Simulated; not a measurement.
# Ca2AlPd2: a trial structure relaxed

Aim: relax Ca2AlPd2 from this start, ThCr2Si2 type (I4/mmm, No. 139), and see where it ends.

Program: an electronic-structure code. Level of theory: DFT PBE, scalar-relativistic, plane waves, PAW. These are calculated values, not measurements.

**1. The structure to begin with**

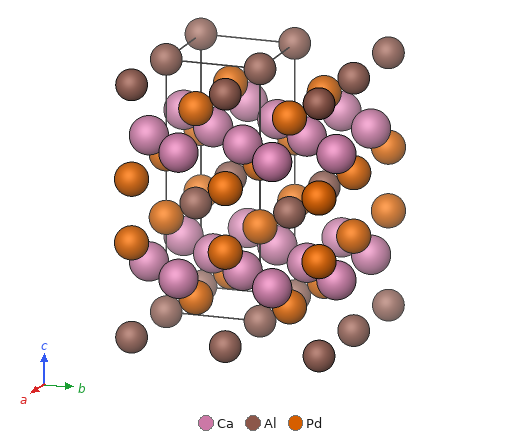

Start, viewed slightly off an axis; calcium pink, aluminium brown, palladium orange. 2×2×1 cells are drawn. Atoms on the faces are drawn again on the opposite ones. The cell drawn here is the conventional one.

Structure file:

```
Ca Al Pd
1.0
    -2.17607    2.17607    5.70950
     2.17607   -2.17607    5.70950
     2.17607    2.17607   -5.70950
Ca Al Pd
2 1 2
Direct
  0.25000 0.75000 0.50000
  0.75000 0.25000 0.50000
  0.00000 0.00000 0.00000
  0.62600 0.62600 0.00000
  0.37400 0.37400 0.00000
```

**2. A first look at the start**

input.yaml

```yaml
crystal:
  lattice:
    - [-2.1760717992, 2.1760717992, 5.7094953147]
    - [2.1760717992, -2.1760717992, 5.7094953147]
    - [2.1760717992, 2.1760717992, -5.7094953147]
  atoms:
    - { symbol: Ca, position: [0.25, 0.75, 0.5] }
    - { symbol: Ca, position: [0.75, 0.25, 0.5] }
    - { symbol: Al, position: [0.0, 0.0, 0.0] }
    - { symbol: Pd, position: [0.626, 0.626, 0.0] }
    - { symbol: Pd, position: [0.374, 0.374, 0.0] }
basis:
  ecutwfc: 420
kpoints:
  mp_grid: { grid: [6, 6, 6] }
hamiltonian:
  xc: pbe
scf:
  occupations: { method: gaussian, width: 0.1 }
  lower_state_search: "off"
output:
  forces: true
  stress: true
  eigenvalues: true
```

On the command line:

```
> dft run input.yaml --threads 1 --pin off --max-ram 2560MiB --backend cpu --events-out ev --progress --plain --runs-dir out
```

Log, cut to the lines that bear on the results:

```text
[...]
SCF converged after 8 iterations
Free energy (F): -18115.884630 eV
[...]
E sigma→0 (E₀):  -18115.879001 eV
Entropy (-TS):   -0.011258 eV (-2.252 meV/atom)
Fermi energy:    10.389779 eV
[...]
--- Forces (eV/Å), atoms counted from 1 ---
  atom   1  Ca     0.00000000     0.00000000    -0.00000000
  atom   2  Ca    -0.00000000     0.00000000     0.00000000
  atom   3  Al    -0.00000000     0.00000000     0.00000000
  atom   4  Pd     0.00000000     0.00000000    -3.15225598
  atom   5  Pd    -0.00000000     0.00000000     3.15225598
[...]
--- Stress (GPa, compression-positive) ---
       14.260347      -0.000000       0.000000
       -0.000000      14.260347       0.000000
        0.000000       0.000000       5.056050
  P = ⅓ Tr σ = 11.1922 GPa (111.922 kbar)
--- Band table (eV; the first three rows and the last of 30) ---
[...]
```

Wall time 6.3 s (1 thread of Arm Neoverse V1, shared host); peak memory 0.39 GiB.

Read-out: pressure 11.2 GPa, largest force 3.15 eV/Å, gap on this mesh none (metal). Stress or forces are large, so a loose relaxation on a coarse mesh comes first.

**3. Rough relaxation on the coarse mesh**

Edit input.yaml of step 2 so:

```diff
@@ -24 +24,6 @@
   eigenvalues: true
+relax:
+  adjacent_minimum: "off"
+  f_tol: 0.04
+  max_steps: 70
+  cell: { stress_tol: 0.4 }
```

On the command line:

```
> dft run input.yaml --threads 1 --pin off --max-ram 2560MiB --backend cpu --events-out ev --progress --plain --runs-dir out
```

Log:

```text
Warning: RAYON_NUM_THREADS=1 ignored (pool sized by the plan → 1); use --threads N
basis.fft_grid_basis auto: the FFT boxes are laid along the combinations [[1, 0, 1], [0, 1, 1], [0, 0, 1]] of the cell's own vectors, 4.352, 4.352 and 6.486 Å long. The dense box has 30×30×45 points. Along the cell's own vectors, as sized, it would have 45×45×45, 2.25 times as many. Of the 16 symmetry operations that the crystal satisfies within crystal.symmetry.tolerance (time reversal apart; of a slab, those that keep its plane) the dense box along the cell's own vectors carries 16, and the one as laid loses 12 of those. basis.fft_grid_basis: typed keeps the cell's own vectors: state it where this run's energies or levels are differenced outside the engine with another run's, or held beside a run that keeps those vectors.
Engine: dft, aarch64-unknown-linux-gnu
Pseudopotentials: kind: paw
Pseudopotential: Ca, paw, valence charge 10, recommended cutoff 420 eV (normal), Ca.paw
Pseudopotential: Al, paw, valence charge 3, recommended cutoff 420 eV (normal), Al.paw
Pseudopotential: Pd, paw, valence charge 18, recommended cutoff 420 eV (normal), Pd.paw
Functional definition: PBE
  parameter kappa = 0.804
  parameter beta = 0.06672455060314922
  exchange = pbe_x(kappa = kappa, mu = beta*pi^2/3)
  correlation = pbe_c(beta = beta)
Crystal: 5 atoms, lattice volume = 108.144 Å³
Basis set: ecut = 420 eV, 2107 PW (Γ), FFT grids on a1+a3, a2+a3, a3, exchange–correlation on 60×60×90 points (8 copies of the dense FFT grid, shifted against one another)
Bands: 36, of which v1, the nominal top of the filled ones, is band 30 counted from 1 (29 counted from 0)
Symmetry: 16 space group operations
Space group: I4/mmm (ITA 139), of the structure as read, at distance tolerance 4.8e-5 Å
k-points: 30 of 216
Non-local potential: Ca, projectors of the file, l = 0: 3, l = 1: 2, l = 2: 2
Non-local potential: Al, projectors of the file, l = 0: 2, l = 1: 2, l = 2: 1
Non-local potential: Pd, projectors of the file, l = 0: 2, l = 1: 2, l = 2: 2, l = 3: 1
PAW form: soft (Blöchl's): semilocal exchange-correlation on the pseudo side does not see the compensation charge
PAW one-centre angular grid: Ca, 110 points (default); XC on 64 Gauss nodes
PAW one-centre angular grid: Al, 110 points (default); XC on 64 Gauss nodes
PAW one-centre angular grid: Pd, 590 points (default); XC on 64 Gauss nodes
Initial density: superposition of atomic densities (neutral atoms: chi_scale 0, normalization atom), corrected by the library's trained network
Initial wavefunctions: pseudopotential atomic-orbital guess
Functional: x = pbe(κ = 0.804, μ = 0.2195149727645171), c = pbe(β = 0.06672455060314922)
SCF iter   1: F=—  HF=-18115.898724 eV  |F-HF|=—  |Δ(HF+E_count)|=         —  Δρ=4.90e-3  dr2=9.51e-2  ethr=1.77e-3  ⟨swp⟩=8.0  Hψ=4944  notcnv=0
preconditioner: auto → Kerker (q_TF=auto, 2.466 Å⁻¹)  [metal: Δε(μ)=0.077 eV  Ē_g=10.805 eV  σ=0.100 eV  W_gap=0.36  n_scr=32 (ndim 8)  ℏωp=22.3 eV  f_vac=0.000  D(μ)=1.94/eV (n_scr^D=10)]
SCF iter   2: F=—  HF=-18115.888623 eV  |F-HF|=—  |Δ(HF+E_count)|=   1.01e-2  Δρ=2.36e-3  dr2=2.15e-2  ethr=1.61e-4  ⟨swp⟩=1.0  Hψ=1321  notcnv=0
SCF iter   3: F=—  HF=-18115.885144 eV  |F-HF|=—  |Δ(HF+E_count)|=   3.48e-3  Δρ=1.13e-3  dr2=2.80e-3  ethr=3.64e-5  ⟨swp⟩=2.0  Hψ=1390  notcnv=0
SCF iter   4: F=—  HF=-18115.884931 eV  |F-HF|=—  |Δ(HF+E_count)|=   2.13e-4  Δρ=1.00e-3  dr2=1.35e-3  ethr=4.75e-6  ⟨swp⟩=2.0  Hψ=1432  notcnv=0
SCF iter   5: F=—  HF=-18115.884686 eV  |F-HF|=—  |Δ(HF+E_count)|=   2.45e-4  Δρ=1.67e-4  dr2=4.35e-5  ethr=2.28e-6  ⟨swp⟩=2.0  Hψ=1406  notcnv=0
SCF iter   6: F=—  HF=-18115.884629 eV  |F-HF|=—  |Δ(HF+E_count)|=   5.65e-5  Δρ=5.08e-5  dr2=3.57e-6  ethr=7.37e-8  ⟨swp⟩=2.0  Hψ=1448  notcnv=0  defer=5
SCF iter   7: F=—  HF=-18115.884630 eV  |F-HF|=—  |Δ(HF+E_count)|=   5.93e-7  Δρ=1.06e-5  dr2=1.76e-7  ethr=6.04e-9  ⟨swp⟩=2.0  Hψ=1440  notcnv=0  defer=5
SCF iter   8: F=-18115.884630 eV  HF=-18115.884630 eV  |F-HF|=4.86e-9  |Δ(HF+E_count)|=   2.35e-8  Δρ=2.46e-6  dr2=1.25e-8  ethr=1.69e-10  ⟨swp⟩=8.8  Hψ=4275  notcnv=0
SCF 1 converged in 8 iterations: F = -18115.884630 eV  dr2 = 1.25e-8
relax step   1: F+E_penalty+E_count = -18115.88463004 eV  Δ(F+E_penalty+E_count) = +0.000e0 eV  max|allowed force component| = 3.152e0 eV/Å  Δτ_max = 0.0000 Å  P = +11.192 GPa  Ω = 108.144 Å³  (8 SCF iters, dr2 threshold 1.00e-7 eV, accepted)
[... from here on, the SCF cycles and remarks between the steps are left out ...]
relax step   2: F+E_penalty+E_count = -18116.98525687 eV  Δ(F+E_penalty+E_count) = -1.101e0 eV  max|allowed force component| = 2.004e-1 eV/Å  Δτ_max = 0.1948 Å  P = +5.043 GPa  Ω = 114.622 Å³  energy of the carried Pulay correction = -1.214e-3 eV  (8 SCF iters, dr2 threshold 5.00e-7 eV, accepted)
relax step   3: F+E_penalty+E_count = -18117.14374195 eV  Δ(F+E_penalty+E_count) = -1.585e-1 eV  max|allowed force component| = 2.142e-1 eV/Å  Δτ_max = 0.0056 Å  P = +1.378 GPa  Ω = 122.882 Å³  energy of the carried Pulay correction = -2.663e-3 eV  (8 SCF iters, dr2 threshold 5.00e-7 eV, accepted)
relax step   4: F+E_penalty+E_count = -18117.17183990 eV  Δ(F+E_penalty+E_count) = -2.810e-2 eV  max|allowed force component| = 8.839e-2 eV/Å  Δτ_max = 0.0040 Å  P = +0.121 GPa  Ω = 126.939 Å³  energy of the carried Pulay correction = -3.337e-3 eV  (7 SCF iters, dr2 threshold 5.00e-7 eV, accepted)
relax step   5: F+E_penalty+E_count = -18117.18005050 eV  Δ(F+E_penalty+E_count) = -8.211e-3 eV  max|allowed force component| = 1.325e-2 eV/Å  Δτ_max = 0.0230 Å  P = -0.321 GPa  Ω = 128.776 Å³  energy of the carried Pulay correction = -3.635e-3 eV  (7 SCF iters, dr2 threshold 4.88e-7 eV, accepted)
relax step   6: F+E_penalty+E_count = -18117.19479762 eV  Δ(F+E_penalty+E_count) = -1.475e-2 eV  max|allowed force component| = 1.240e-2 eV/Å  Δτ_max = 0.0355 Å  P = -0.071 GPa  Ω = 128.425 Å³  energy of the carried Pulay correction = -3.579e-3 eV  (8 SCF iters, dr2 threshold 5.00e-7 eV, accepted)
relax step   7: F+E_penalty+E_count = -18117.21972272 eV  Δ(F+E_penalty+E_count) = -2.493e-2 eV  max|allowed force component| = 9.793e-2 eV/Å  Δτ_max = 0.0320 Å  P = -0.697 GPa  Ω = 129.808 Å³  energy of the carried Pulay correction = -3.801e-3 eV  (8 SCF iters, dr2 threshold 5.00e-7 eV, accepted)
relax step   8: F+E_penalty+E_count = -18117.30992978 eV  Δ(F+E_penalty+E_count) = -9.021e-2 eV  max|allowed force component| = 3.566e-1 eV/Å  Δτ_max = 0.0625 Å  P = -1.576 GPa  Ω = 130.506 Å³  energy of the carried Pulay correction = -3.912e-3 eV  (8 SCF iters, dr2 threshold 5.00e-7 eV, accepted)
relax step   9: F+E_penalty+E_count = -18117.44755444 eV  Δ(F+E_penalty+E_count) = -1.376e-1 eV  max|allowed force component| = 6.079e-1 eV/Å  Δτ_max = 0.0694 Å  P = -2.004 GPa  Ω = 128.388 Å³  energy of the carried Pulay correction = -3.573e-3 eV  (8 SCF iters, dr2 threshold 5.00e-7 eV, accepted)
relax step  10: F+E_penalty+E_count = -18117.69650850 eV  Δ(F+E_penalty+E_count) = -2.490e-1 eV  max|allowed force component| = 7.788e-1 eV/Å  Δτ_max = 0.0848 Å  P = -0.673 GPa  Ω = 122.141 Å³  energy of the carried Pulay correction = -2.537e-3 eV  (7 SCF iters, dr2 threshold 5.00e-7 eV, accepted)
relax step  11: F+E_penalty+E_count = -18117.98466410 eV  Δ(F+E_penalty+E_count) = -2.882e-1 eV  max|allowed force component| = 1.436e0 eV/Å  Δτ_max = 0.0817 Å  P = -1.692 GPa  Ω = 120.059 Å³  energy of the carried Pulay correction = -2.179e-3 eV  (8 SCF iters, dr2 threshold 5.00e-7 eV, accepted)
relax step  12: F+E_penalty+E_count = -18118.37868392 eV  Δ(F+E_penalty+E_count) = -3.940e-1 eV  max|allowed force component| = 1.266e0 eV/Å  Δτ_max = 0.1404 Å  P = -0.596 GPa  Ω = 114.442 Å³  energy of the carried Pulay correction = -1.181e-3 eV  (7 SCF iters, dr2 threshold 5.00e-7 eV, accepted)
relax step  13: F+E_penalty+E_count = -18118.55519119 eV  Δ(F+E_penalty+E_count) = -1.765e-1 eV  max|allowed force component| = 2.298e-1 eV/Å  Δτ_max = 0.1879 Å  P = +2.011 GPa  Ω = 109.107 Å³  energy of the carried Pulay correction = -1.848e-4 eV  (7 SCF iters, dr2 threshold 5.00e-7 eV, accepted)
relax step  14: F+E_penalty+E_count = -18118.24928216 eV  Δ(F+E_penalty+E_count) = +3.059e-1 eV  max|allowed force component| = 7.460e-1 eV/Å  Δτ_max = 0.0884 Å  P = +4.879 GPa  Ω = 109.170 Å³  energy of the carried Pulay correction = -1.970e-4 eV  (7 SCF iters, dr2 threshold 5.00e-7 eV, rejected (line search))
relax step  15: F+E_penalty+E_count = -18118.59362236 eV  Δ(F+E_penalty+E_count) = -3.843e-2 eV  max|allowed force component| = 6.018e-2 eV/Å  Δτ_max = 0.0005 Å  P = -0.562 GPa  Ω = 112.691 Å³  energy of the carried Pulay correction = -8.592e-4 eV  (9 SCF iters, accepted)
relax step  16: F+E_penalty+E_count = -18118.48431116 eV  Δ(F+E_penalty+E_count) = +1.093e-1 eV  max|allowed force component| = 5.764e-1 eV/Å  Δτ_max = 0.0670 Å  P = +4.734 GPa  Ω = 107.682 Å³  energy of the carried Pulay correction = +8.948e-5 eV  (7 SCF iters, dr2 threshold 5.00e-7 eV, rejected (line search))
relax step  17: F+E_penalty+E_count = -18118.59822962 eV  Δ(F+E_penalty+E_count) = -4.607e-3 eV  max|allowed force component| = 2.576e-3 eV/Å  Δτ_max = 0.0122 Å  P = +0.038 GPa  Ω = 111.806 Å³  energy of the carried Pulay correction = -6.947e-4 eV  (8 SCF iters, accepted)
relax step  18: F+E_penalty+E_count = -18118.98215392 eV  Δ(F+E_penalty+E_count) = -3.839e-1 eV  max|allowed force component| = 8.100e-3 eV/Å  Δτ_max = 0.0000 Å  P = +4.730 GPa  Ω = 111.806 Å³  stress off target by 7.02e0 GPa  SCF on the basis re-selected at this cell (its energy is not comparable with the rows above)  (7 SCF iters)
relax step  19: F+E_penalty+E_count = -18119.07033431 eV  Δ(F+E_penalty+E_count) = -8.818e-2 eV  max|allowed force component| = 9.800e-3 eV/Å  Δτ_max = 0.0124 Å  P = +3.755 GPa  Ω = 113.643 Å³  energy of the carried Pulay correction = -3.485e-4 eV  (6 SCF iters, dr2 threshold 5.00e-7 eV, accepted)
relax step  20: F+E_penalty+E_count = -18119.16661025 eV  Δ(F+E_penalty+E_count) = -9.628e-2 eV  max|allowed force component| = 1.693e-3 eV/Å  Δτ_max = 0.0142 Å  P = +2.342 GPa  Ω = 116.582 Å³  energy of the carried Pulay correction = -1.048e-3 eV  (6 SCF iters, dr2 threshold 5.00e-7 eV, accepted)
relax step  21: F+E_penalty+E_count = -18119.23588636 eV  Δ(F+E_penalty+E_count) = -6.928e-2 eV  max|allowed force component| = 1.938e-2 eV/Å  Δτ_max = 0.0214 Å  P = +0.725 GPa  Ω = 120.730 Å³  energy of the carried Pulay correction = -2.386e-3 eV  (7 SCF iters, dr2 threshold 5.00e-7 eV, accepted)
relax step  22: F+E_penalty+E_count = -18119.24128960 eV  Δ(F+E_penalty+E_count) = -5.403e-3 eV  max|allowed force component| = 1.490e-2 eV/Å  Δτ_max = 0.0028 Å  P = -0.092 GPa  Ω = 122.879 Å³  energy of the carried Pulay correction = -3.275e-3 eV  (6 SCF iters, dr2 threshold 5.00e-7 eV, accepted)
relax step  23: F+E_penalty+E_count = -18119.24381606 eV  Δ(F+E_penalty+E_count) = -2.526e-3 eV  max|allowed force component| = 1.465e-2 eV/Å  Δτ_max = 0.0000 Å  P = -0.104 GPa  Ω = 122.879 Å³  stress off target by 1.40e-1 GPa  SCF on the basis re-selected at this cell (its energy is not comparable with the rows above)  (6 SCF iters)
basis re-selected at this cell: Δ(F+E_penalty+E_count) = -2.526e-3 eV, ΔP = -0.013 GPa vs the last step (what re-selecting the basis moved, of the pressure what is left beyond the Pulay correction that the steps carried, after the strain that the cell walked since its last selection, with what the two solves' SCF thresholds leave and, on support functions, any second-order correction that the steps lacked; it is no measure of the basis error at this ecutwfc). The dense FFT grid was sized anew with the basis: this SCF ran on 40×40×40 points, the steps before it on 36×36×40, so part of this shift can come from that change (see relax.cell in the input reference). This SCF's stress stands 1.40e-1 GPa from its target on what of the cell is left free (relax.cell.stress_tol is 4.00e-1 GPa) and its largest allowed force component is 1.46e-2 eV/Å (relax.f_tol is 4.00e-2 eV/Å): within both
SCF converged after 6 iterations
Free energy (F): -18119.243816 eV
Harris-Foulkes:  -18119.243816 eV  (|F-HF|=1.82e-11)
Internal energy: -18119.230653 eV  (E = F + TS)
E sigma→0 (E₀):  -18119.237235 eV
Entropy (-TS):   -0.013163 eV (-2.633 meV/atom)
Fermi energy:    8.932947 eV
--- Per-component energies (eV) ---
  E_band       = -910.541117
  E_kinetic    = 1610.107720
  E_local      = -7705.367605  (includes V_loc(G=0)·N_el)
  E_nonlocal   = 571.406169
  E_hartree    = 3101.453513
  E_xc         = -651.108200
  E_vxc        = -793.681646  (∫ρ·V_xc dr)
  E_paw        = -9686.337616  (= ΣΔE_a)
  E_vpaw       = -795.913299  (= ΣTr[D̂ρ^β])
  E_aug_tail   = 0.000385  (compensation charges beyond the density's cutoff)
  E_ewald      = -5359.385019
  E_smearing   = -0.013163  (= −TS)
  E_closure    = -0.000000  (closes the sum)
  Σ components = -18119.243816   (vs F -18119.243816, Δ=0.00e0)
--- Forces (eV/Å), atoms counted from 1 ---
  atom   1  Ca    -0.00000000    -0.00000000     0.00000000
  atom   2  Ca    -0.00000000    -0.00000000     0.00000000
  atom   3  Al    -0.00000000     0.00000000     0.00000000
  atom   4  Pd     0.00000000     0.00000000     0.01464897
  atom   5  Pd    -0.00000000     0.00000000    -0.01464897
  max |Σ_I F_I| component: 4.23e-18 eV/Å
--- Stress (GPa, compression-positive) ---
       -0.086025      -0.000000      -0.000000
       -0.000000      -0.086025      -0.000000
        0.000000      -0.000000      -0.140431
  P = ⅓ Tr σ = -0.1042 GPa (-1.042 kbar)
--- Band table (eV; the first three rows and the last of 30) ---
  k-point 0: bands = ["-75.2759", "-75.2636", "-41.1633", "-41.0276", "-40.9882", "-40.9882", "-40.9763", "-40.9763", "-32.0276", "-32.0140", "-13.1832", "-13.0917", "-13.0390", "-13.0390", "-12.9953", "-12.9953", "2.5655", "5.3825", "5.4284", "5.4284", "5.6981", "6.0505", "6.2557", "6.3716", "6.7274", "6.7274", "6.8806", "7.7954", "8.8440", "9.7297", "9.7297", "10.2523", "11.9370", "11.9521", "11.9521", "12.1849"]
[... 3 lines left out ...]
--- Relaxed structure (21 steps of the walk, 19 accepted, 2 SCFs on fresh bases) ---
  F+E_penalty+E_count = -18119.24381606 eV   max|allowed force component| = 1.465e-2 eV/Å   (the final SCF, on the basis selected at the relaxed cell)
  cell:  # Å, volume = 122.8791 Å³
    - [-2.845769603196155, 2.845769603196155, 3.793310430593126]
    - [2.845769603196155, -2.845769603196155, 3.793310430593126]
    - [2.845769603196155, 2.845769603196155, -3.793310430593126]
  atoms:
    - { symbol: Ca, position: [0.24999999999999997, 0.75, 0.5] }
    - { symbol: Ca, position: [0.75, 0.24999999999999997, 0.5] }
    - { symbol: Al, position: [-4.557469742142929e-19, -4.55746974214292e-19, 1.957712601355081e-33] }
    - { symbol: Pd, position: [0.6774449187386239, 0.6774449187386239, 1.0830881858474228e-33] }
    - { symbol: Pd, position: [0.32255508126137616, 0.32255508126137616, 1.0806877643533965e-33] }
```

Wall time 2.8 min (1 thread of Arm Neoverse V1, shared host); peak memory 0.44 GiB.

Step by step:

```
step  E - E(step 1) (eV/cell)  largest force component (eV/Å)  pressure (GPa)  volume (Å³)
   1                   0.0000                          3.1523           11.19       108.14
   2                  -1.1006                          0.2004            5.04       114.62
   3                  -1.2591                          0.2142            1.38       122.88
   4                  -1.2872                          0.0884            0.12       126.94
   5                  -1.2954                          0.0132           -0.32       128.78
   6                  -1.3102                          0.0124           -0.07       128.42
   7                  -1.3351                          0.0979           -0.70       129.81
   8                  -1.4253                          0.3566           -1.58       130.51
   9                  -1.5629                          0.6079           -2.00       128.39
  10                  -1.8119                          0.7788           -0.67       122.14
  11                  -2.1000                          1.4361           -1.69       120.06
  12                  -2.4941                          1.2657           -0.60       114.44
  13                  -2.6706                          0.2298            2.01       109.11
  14                  -2.3647                          0.7460            4.88       109.17
  15                  -2.7090                          0.0602           -0.56       112.69
  16                  -2.5997                          0.5764            4.73       107.68
  17                  -2.7136                          0.0026            0.04       111.81
  18                  -3.0975                          0.0081            4.73       111.81
  19                  -3.1857                          0.0098            3.76       113.64
  20                  -3.2820                          0.0017            2.34       116.58
  21                  -3.3513                          0.0194            0.72       120.73
  22                  -3.3567                          0.0149           -0.09       122.88
  23                  -3.3592                          0.0146           -0.10       122.88
```

Step 1 is the start. Steps 18, 23 each repeat the geometry before them on a plane-wave basis chosen anew, so the energy can jump there without any move. Steps 14, 16 were tried and not accepted.

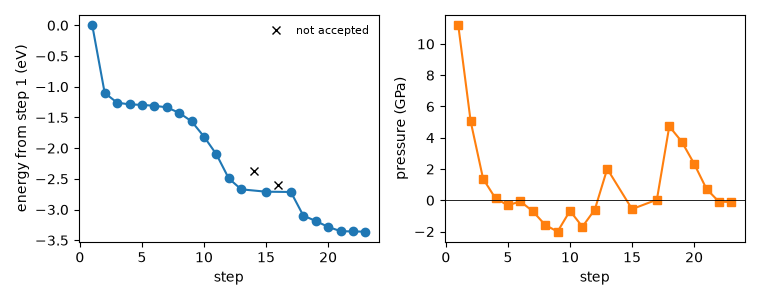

Energy and pressure along the relaxation.

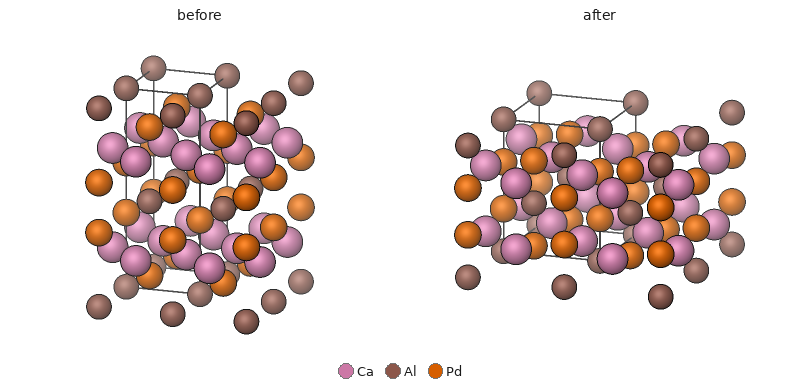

The structure before (left) and after (right) the relaxation, drawn at the same scale.

Lengths and angles in the start's conventional setting:

|  | before | after | change |
| --- | --- | --- | --- |
| a (Å) | 4.352 | 5.692 | +30.8 % |
| b (Å) | 4.352 | 5.692 | +30.8 % |
| c (Å) | 11.419 | 7.587 | -33.6 % |
| volume (Å³/atom) | 21.63 | 24.58 | +13.6 % |
| shortest distance (Å) | 2.596 | 2.447 | -5.7 % |
| space group (0.01 Å) | I4/mmm | I4/mmm | same |

The run keeps the 16 symmetry operations of the start, so it could not have lowered the symmetry.

(Continued in part 2 of 2.)
